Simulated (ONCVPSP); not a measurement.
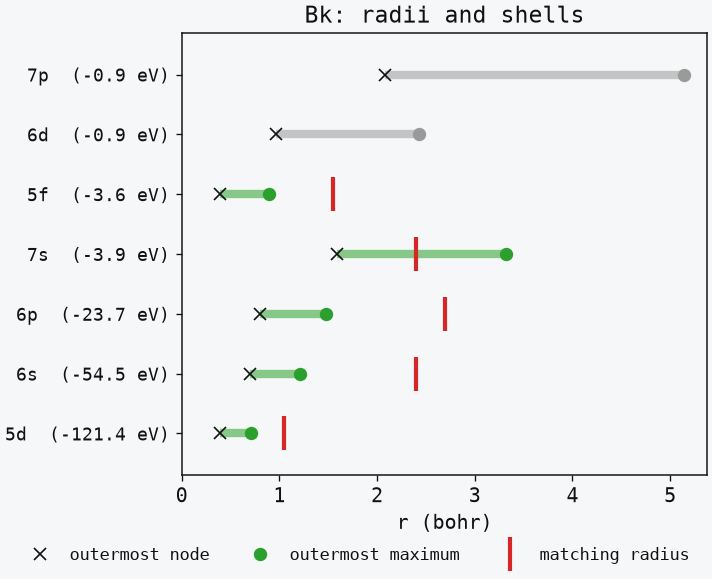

**Figure 1.** Outer shells of the all-electron reference atom: each bar runs from the outermost node (or the nucleus) to the outermost maximum of u(r); the tick is the radius chosen for the pseudo-wave. Shells without a tick have no pseudo-wave of their own. Levels, nodes and maxima are from ld1.x, scalar-relativistic.

- Radii against the shells: 5d: 1.05 bohr, outside the maximum; 6s: 2.40 bohr, outside the maximum; 6p: 2.70 bohr, outside the maximum; 7s: 2.40 bohr, between node and maximum; 5f: 1.55 bohr, outside the maximum.

## Bk: pseudopotential generation

- system: berkelium (Bk, Z = 97), core [Xe] 4f14, reference valence 5d10 5f9 6s2 6p6 7s2, valence charge 29.
- method: ONCV potential, PBE, scalar-relativistic, made with ONCVPSP 4.0.1

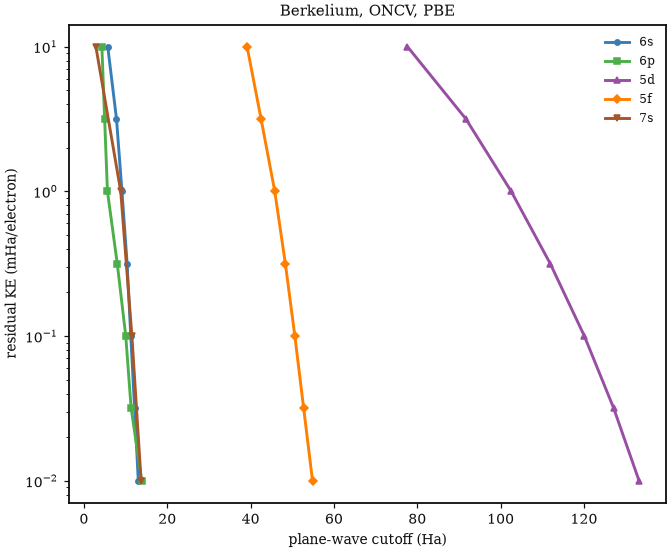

**Figure 2.** Residual kinetic energy of the pseudo-waves (the first of each channel, and further valence shells) beyond the plane-wave cutoff, as the generator prints it.

- Hardest wave at 1 mHa per electron: 5d, with rc = 1.05 bohr and qcut = 17.4 1/bohr. The optimisation minimises, but can't always remove, the kinetic energy above qcut²/2 = 151.4 Ha, and a larger rc would as a rule soften the wave at some cost in transferability.
- Cutoffs for the occupied states: 103 Ha for 1 mHa and 120 Ha for 0.1 mHa per electron. The first is set by 5d.
- Cutoffs for 1 mHa per electron: 5d: 103 Ha; 5f: 46 Ha; 6s: 9.1 Ha; 7s: 8.8 Ha; 6p: 5.6 Ha. The potential isn't sound: its ghost test gives GHOST(-) flagged for s at -261.0 eV, p at -41.7 eV; no localised positive-energy state flagged.

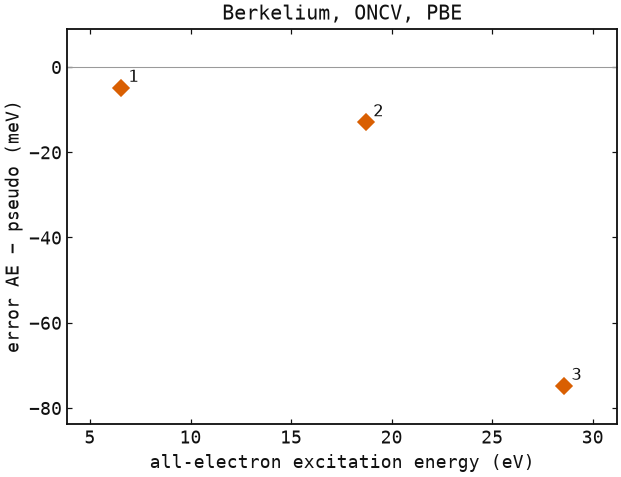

**Figure 3.** Errors, all-electron minus pseudo, of the energies of valence configurations relative to the unpolarised reference 5d10 5f9 6s2 6p6 7s2. Points: 1 = 5d10 5f9 6s2 6p6 7s1; 2 = 5d10 5f9 6s2 6p6 7s0; 3 = 5d10 5f9 6s2 6p5 7s2. Not all tests gave a result: 1 of 4 tests not solved.

- Worst configuration: 5d10 5f9 6s2 6p5 7s2 (charge +1): the error is -75 meV on an all-electron energy of +28.56 eV relative to the reference, or 0.26 %.
- Configurations within 10 meV and within 50 meV: 1 and 2 of 3.

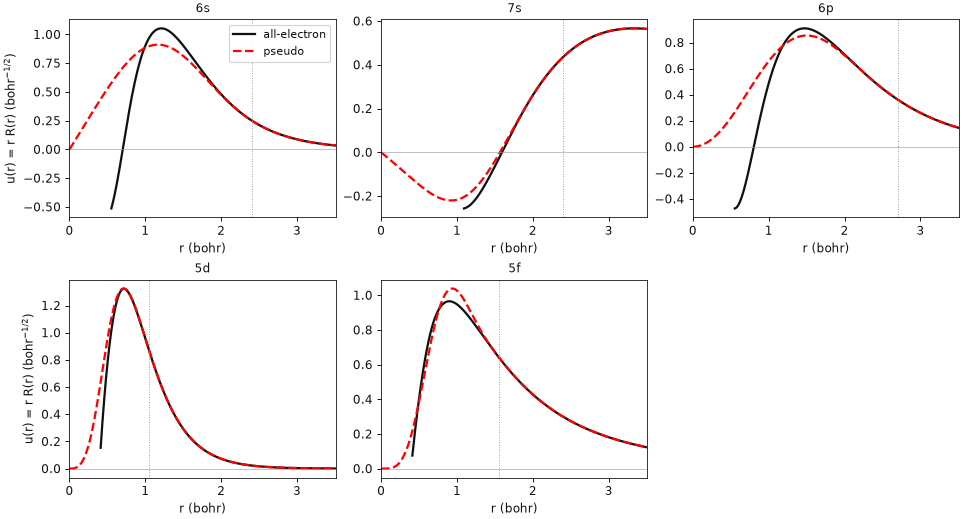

**Figure 4.** All-electron valence functions (solid) with their pseudo partners (dashed). Dotted lines mark the matching radii. The innermost oscillations of some all-electron curves aren't drawn. Pseudo-waves: 6s has no node; 7s has a node at about 1.6 bohr; 6p has no node; 5d has no node; 5f has no node. A node in 7s is expected, since a lower shell of the same l is also in the valence and the two must stay orthogonal.

Input and output of the run follow.

Input file:
```
# ATOM AND REFERENCE CONFIGURATION
# atsym  z   nc   nv     iexc    psfile
  Bk 97.00   12    5        4      upf
#
#   n    l    f
    1    0    2.00
    2    0    2.00
    2    1    6.00
    3    0    2.00
    3    1    6.00
    3    2   10.00
    4    0    2.00
    4    1    6.00
    4    2   10.00
    4    3   14.00
    5    0    2.00
    5    1    6.00
    5    2   10.00
    5    3    9.00
    6    0    2.00
    6    1    6.00
    7    0    2.00
#
# PSEUDOPOTENTIAL AND OPTIMIZATION
# lmax
    3
#
#   l,   rc,      ep,       ncon, nbas, qcut
    0    2.40    0.00    4    7    5.40
    1    2.70    0.00    5    8    5.00
    2    1.05    0.00    5   10   17.40
    3    1.55    0.00    3    8   10.70
#
# LOCAL POTENTIAL
# lloc, lpopt,  rc(5),   dvloc0
    4    5    1.05    0.00
#
# VANDERBILT-KLEINMAN-BYLANDER PROJECTORs
# l, nproj, debl
    0    2    2.50
    1    2    3.30
    2    1    3.80
    3    2    1.90
#
# MODEL CORE CHARGE
# icmod, fcfact, rcfact
    0    0.00    0.00
#
# LOG DERIVATIVE ANALYSIS
# epsh1, epsh2, depsh
   -6.00    5.00    0.04
#
# OUTPUT GRID
# rlmax, drl
    6.00    0.01
#
# TEST CONFIGURATIONS
# ncnf
    4
# nvcnf
#   n    l    f
    5
    5    2   10.00
    5    3    9.00
    6    0    2.00
    6    1    6.00
    7    0    1.00
#
    5
    5    2   10.00
    5    3    9.00
    6    0    2.00
    6    1    6.00
    7    0    0.00
#
    5
    5    2   10.00
    5    3    8.00
    6    0    2.00
    6    1    6.00
    7    0    0.00
#
    5
    5    2   10.00
    5    3    9.00
    6    0    2.00
    6    1    5.00
    7    0    2.00
#
```

Run as:
```bash
oncvpsp.x < Bk.dat > Bk.out
```

The program's output (extracts):
```
ONCVPSP  (Optimized Norm-Conservinng Vanderbilt PSeudopotential)
scalar-relativistic version 4.0.1

#   n    l    f        energy (Ha)
    1    0    2.00    -4.8645858E+03
    2    0    2.00    -9.2840977E+02
    2    1    6.00    -7.5479109E+02
    3    0    2.00    -2.3831511E+02
    3    1    6.00    -1.9077142E+02
    3    2   10.00    -1.5315464E+02
    4    0    2.00    -6.2551322E+01
    4    1    6.00    -4.7073531E+01
    4    2   10.00    -3.2757909E+01
    4    3   14.00    -1.8006729E+01
    5    0    2.00    -1.4174250E+01
    5    1    6.00    -9.2734779E+00
    5    2   10.00    -4.4606916E+00
    5    3    9.00    -1.3144074E-01
    6    0    2.00    -2.0012218E+00
    6    1    6.00    -8.7225414E-01
    7    0    2.00    -1.4471630E-01

Reference configufation results
  iterations    33
  all-electron total energy (Ha)   -3.20774464D+04

Begin loop to  construct optimized pseudo wave functions
and semi-local pseudopoentials for all angular momenta

Calculating optimized projector #   1

 for l=   0

    Fraction of norm inside rc  0.982205
    Optimizing pswf for qcut=   5.40 a_B^-1,  ecut=  14.58 Ha
    Residual kinetic energy error=  7.57D-07 Ha

    Energy error per electron        Cutoff
         Ha          eV             Ha
         0.01000     0.27211        5.71
         0.00100     0.02721        9.12
         0.00010     0.00272       11.24
         0.00001     0.00027       13.04

Calculating optimized projector #   2

 for l=   0

    Fraction of norm inside rc  0.098902
    Optimizing pswf for qcut=   5.40 a_B^-1,  ecut=  14.58 Ha
    Residual kinetic energy error=  3.06D-06 Ha

    Energy error per electron        Cutoff
         Ha          eV             Ha
         0.01000     0.27211        2.86
         0.00100     0.02721        8.83
         0.00010     0.00272       11.51
         0.00001     0.00027       13.72

   Wellstate for l =  1  n =  9
     eigenvalue =   2.4277
     asymptotic potential =   2.9277
     half-point radius =  4.7680

Calculating optimized projector #   1

 for l=   1

    Fraction of norm inside rc  0.943505
    Optimizing pswf for qcut=   4.99 a_B^-1,  ecut=  12.46 Ha
    Residual kinetic energy error=  1.18D-05 Ha

    Energy error per electron        Cutoff
         Ha          eV             Ha
         0.01000     0.27211        4.30
         0.00100     0.02721        5.64
         0.00010     0.00272       10.04
         0.00001     0.00027       13.86

Calculating optimized projector #   2

 for l=   1

    Fraction of norm inside rc  0.175041
    Optimizing pswf for qcut=   4.99 a_B^-1,  ecut=  12.46 Ha
    Residual kinetic energy error=  2.41D-04 Ha

    Energy error per electron        Cutoff
         Ha          eV             Ha
         0.01000     0.27211        5.33
         0.00100     0.02721        9.45
         0.00010     0.00272       17.59
         0.00001     0.00027       32.02

Calculating optimized projector #   1

 for l=   2

    Fraction of norm inside rc  0.842559
    Optimizing pswf for qcut=  17.38 a_B^-1,  ecut= 151.07 Ha
    Residual kinetic energy error=  3.12D-07 Ha

    Energy error per electron        Cutoff
         Ha          eV             Ha
         0.01000     0.27211       77.61
         0.00100     0.02721      102.52
         0.00010     0.00272      120.09
         0.00001     0.00027      133.22

   Wellstate for l =  3  n =  7
     eigenvalue =   1.7686
     asymptotic potential =   2.2686
     half-point radius =  4.3336

Calculating optimized projector #   1

 for l=   3

    Fraction of norm inside rc  0.766277
    Optimizing pswf for qcut=  10.70 a_B^-1,  ecut=  57.29 Ha
    Residual kinetic energy error=  3.38D-06 Ha

    Energy error per electron        Cutoff
         Ha          eV             Ha
         0.01000     0.27211       39.15
         0.00100     0.02721       45.79
         0.00010     0.00272       50.61
         0.00001     0.00027       54.86

Calculating optimized projector #   2

 for l=   3

    Fraction of norm inside rc  0.061809
    Optimizing pswf for qcut=  10.70 a_B^-1,  ecut=  57.29 Ha
    Residual kinetic energy error=  3.10D-06 Ha

    Energy error per electron        Cutoff
         Ha          eV             Ha
         0.01000     0.27211       35.93
         0.00100     0.02721       43.98
         0.00010     0.00272       50.05
         0.00001     0.00027       54.85

Construct Vanderbilt / Kleinmman-Bylander projectors

B matrix Hermiticity error, ll=   0
   1   2    1.9425E-04

  Orthonormal projector coefficients  1.6966E+01  1.3264E+00

B matrix Hermiticity error, ll=   1
   1   2    3.3452E-04

  Orthonormal projector coefficients  1.2983E+01  1.1473E+00

B matrix Hermiticity error, ll=   3
   1   2   -3.1606E-04

  Orthonormal projector coefficients -3.7196E+00 -2.3841E+00

Pseudoatom total energy -347.439723

Diagnostic tests using Vanderbilt-Kleinman-Bylander pseudopotentials
  1 or more projectors used as specified by nproj input data

   l    rcore       rmatch      e in        delta e   norm test  slope test

   0   2.4043196   2.4773200  -2.0012218   0.0000013   1.0001943   1.0001804
   0   2.4043196   2.4773200  -0.1447163   0.0000008   1.0000206   1.0000162

   1   2.7098910   2.7921691  -0.8722541   0.0000016   1.0001921   1.0001923
   1   2.7098910   2.7921691   2.4277459   0.0000037   1.0001417   1.0001417

   2   1.0531030   1.0850775  -4.4606916  -0.0000687   0.9999792   1.0000320

   3   1.5536014   1.6007721  -0.1314407  -0.0000382   1.0001969   1.0001402
   3   1.5536014   1.6007721   1.7685593   0.0000102   1.0005376   1.0005376

 Testing for bound ghosts
   n   l    E NL Schr. Eq   E Basis Diag.   E Cutoff

       0                       -9.593282     33.14  WARNING - GHOST(-)
   1   0       -2.001220       -2.001169     33.14
   2   0       -0.144716       -0.129875     33.14

       1                       -1.531918     41.48  WARNING - GHOST(-)
   2   1       -0.872253       -0.872241     41.48

   3   2       -4.460760       -4.460741    400.90

   4   3       -0.131479       -0.129208    161.15

 Testing for highly-localized positive-energy ghosts
       l    <radius>/rc     E Basis Diag.   E Cutoff

Test configuration 0

   n   l     f        eae           eps        diff
   1   0  2.0000-4864.58584442
   2   0  2.0000 -928.40977133
   2   1  6.0000 -754.79109280
   3   0  2.0000 -238.31510561
   3   1  6.0000 -190.77141757
   3   2 10.0000 -153.15464491
   4   0  2.0000  -62.55132195
   4   1  6.0000  -47.07353078
   4   2 10.0000  -32.75790856
   4   3 14.0000  -18.00672902
   5   0  2.0000  -14.17424975
   5   1  6.0000   -9.27347793
   5   2 10.0000   -4.46069164   -4.46076032   -6.87D-05
   5   3  9.0000   -0.13144074   -0.13147889   -3.82D-05
   6   0  2.0000   -2.00122181   -2.00122047    1.33D-06
   6   1  6.0000   -0.87225414   -0.87225259    1.55D-06
   7   0  2.0000   -0.14471630   -0.14471553    7.71D-07

    Total energies and differences
      AE_ref= -3.20774464D+04  AE_tst= -3.20774464D+04  dif=  0.00D+00
      PS_ref= -3.47439723D+02  PS_tst= -3.47439723D+02  dif= -1.31D-12
      PSP excitation error=  1.31D-12

Test configuration 1

   n   l     f        eae           eps        diff
   1   0  2.0000-4864.82553580
   2   0  2.0000 -928.64849534
   2   1  6.0000 -755.02983899
   3   0  2.0000 -238.55297751
   3   1  6.0000 -191.00928573
   3   2 10.0000 -153.39253749
   4   0  2.0000  -62.78932500
   4   1  6.0000  -47.31155347
   4   2 10.0000  -32.99592215
   4   3 14.0000  -18.24465272
   5   0  2.0000  -14.41235952
   5   1  6.0000   -9.51180333
   5   2 10.0000   -4.69942505   -4.70048951   -1.06D-03
   5   3  9.0000   -0.37084121   -0.37112217   -2.81D-04
   6   0  2.0000   -2.24254103   -2.24230441    2.37D-04
   6   1  6.0000   -1.11325092   -1.11293520    3.16D-04
   7   0  1.0000   -0.33977471   -0.33975925    1.55D-05

    Total energies and differences
      AE_ref= -3.20774464D+04  AE_tst= -3.20772066D+04  dif=  2.40D-01
      PS_ref= -3.47439723D+02  PS_tst= -3.47199750D+02  dif=  2.40D-01
      PSP excitation error= -1.80D-04

Test configuration 2

   n   l     f        eae           eps        diff
   1   0  2.0000-4865.10353530
   2   0  2.0000 -928.92500109
   2   1  6.0000 -755.30637056
   3   0  2.0000 -238.82821329
   3   1  6.0000 -191.28451380
   3   2 10.0000 -153.66780220
   4   0  2.0000  -63.06472968
   4   1  6.0000  -47.58697931
   4   2 10.0000  -33.27133011
   4   3 14.0000  -18.51992981
   5   0  2.0000  -14.68782850
   5   1  6.0000   -9.78754103
   5   2 10.0000   -4.97565753   -4.97835881   -2.70D-03
   5   3  9.0000   -0.64713203   -0.64778522   -6.53D-04
   6   0  2.0000   -2.52149777   -2.52106283    4.35D-04
   6   1  6.0000   -1.38999917   -1.38923629    7.63D-04

    Total energies and differences
      AE_ref= -3.20774464D+04  AE_tst= -3.20767591D+04  dif=  6.87D-01
      PS_ref= -3.47439723D+02  PS_tst= -3.46751897D+02  dif=  6.88D-01
      PSP excitation error= -4.77D-04

Test configuration 3

psatom: WARNING lschvkbb convergence error n,l,iter=   4   3   5
ea(ii),et,emin,emax -1.577562E-01 -1.735318E-01 -1.735318E-01 -1.735318E-01
run_config: WARNING for fully non-local PS atom, stg. 1
 WARNING no output for configuration 4

Test configuration 4

   n   l     f        eae           eps        diff
   1   0  2.0000-4864.98780275
   2   0  2.0000 -928.80353147
   2   1  6.0000 -755.18531613
   3   0  2.0000 -238.70141878
   3   1  6.0000 -191.15773447
   3   2 10.0000 -153.54110464
   4   0  2.0000  -62.93809212
   4   1  6.0000  -47.46046315
   4   2 10.0000  -33.14476312
   4   3 14.0000  -18.39287585
   5   0  2.0000  -14.56114255
   5   1  6.0000   -9.66193359
   5   2 10.0000   -4.85146787   -4.85224477   -7.77D-04
   5   3  9.0000   -0.51459470   -0.51742728   -2.83D-03
   6   0  2.0000   -2.38855011   -2.38863531   -8.52D-05
   6   1  5.0000   -1.24019305   -1.24196271   -1.77D-03
   7   0  2.0000   -0.39071828   -0.39043197    2.86D-04

    Total energies and differences
      AE_ref= -3.20774464D+04  AE_tst= -3.20763968D+04  dif=  1.05D+00
      PS_ref= -3.47439723D+02  PS_tst= -3.46387386D+02  dif=  1.05D+00
      PSP excitation error= -2.75D-03
```

Key numbers:

- outcome: generated, with a ghost state
- cutoffs needed: 103 Ha and 120 Ha (the cutoffs at which the residual kinetic energy of the hardest occupied pseudo-wave falls to 1 and 0.1 mHa per electron)
- ghost test: GHOST(-) flagged for s at -261.0 eV, p at -41.7 eV; no localised positive-energy state flagged
- configuration tests: 1 of 4 tests not solved
- largest excitation error among the tests solved: -75 meV (all-electron minus pseudo) for 5d10 5f9 6s2 6p5 7s2
- range over which the phases arctan(r R′/R) at the test radius agree within 0.05 rad (a looser test near the poles than one of phase shifts): s: up to about 3.6 Ha; d: up to about 4.2 Ha; f: over the whole range computed; p: not judged, the stored energies step over a narrow level
- hardware: 1 CPU thread, shared host
- wall time: 8.6 s

Remarks:

The potential has a bound ghost state, so it can't be used as it stands. The scattering phases part by more than π/2 and stay apart in s from about 4.6 Ha: a level there is either far displaced or one that only the pseudo-atom has. Warnings of the program, in the generation or the tests: psatom: WARNING lschvkbb convergence error n,l,iter= 4 3 5.
